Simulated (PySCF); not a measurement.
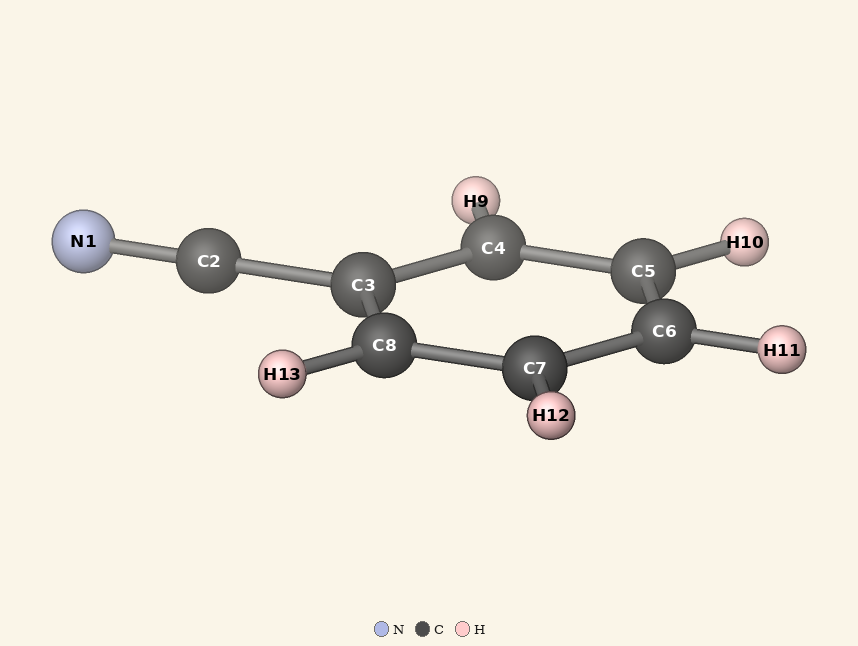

Distant atoms are faded towards the background colour. Computed geometry: PBE0-D3(BJ)/def2-SVP optimisation. No frequency run is at hand to confirm it as a minimum.

### What is the conformation of the ring C3–C4–C5–C6–C7–C8?

It is planar. The Cremer–Pople amplitude Q is 0.00 Å.

### Give the torsion angles round the ring, beginning with the bond from its second to its third atom.

0°, 0°, 0°, 0°, 0°, 0°.

Time and hardware: the PBE0-D3(BJ)/def2-SVP geometry optimisation behind this (13 atoms in its input) took 22 s of wall time on one thread (processor not recorded).
